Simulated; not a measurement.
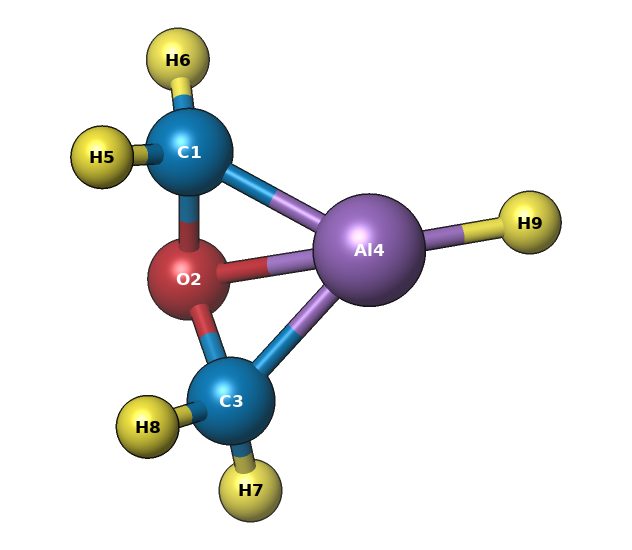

Numbered structure. The geometry was computed by an optimisation with PBE0-D4/def2-TZVP. No frequency run is at hand to confirm it as a minimum.

Which atoms are bonded, and how long are the bonds?

| bond | length (Å) |
| --- | --- |
| C1–O2 | 1.471 |
| C1–Al4 | 1.941 |
| C1–H5 | 1.092 |
| C1–H6 | 1.089 |
| O2–C3 | 1.471 |
| O2–Al4 | 2.043 |
| C3–Al4 | 1.941 |
| C3–H7 | 1.089 |
| C3–H8 | 1.092 |
| Al4–H9 | 1.585 |

The PBE0-D4/def2-TZVP relaxation behind this (9 atoms in its input) took 34 s on 2 threads of Arm Neoverse V2. The host was shared with other jobs. The program was a development build.
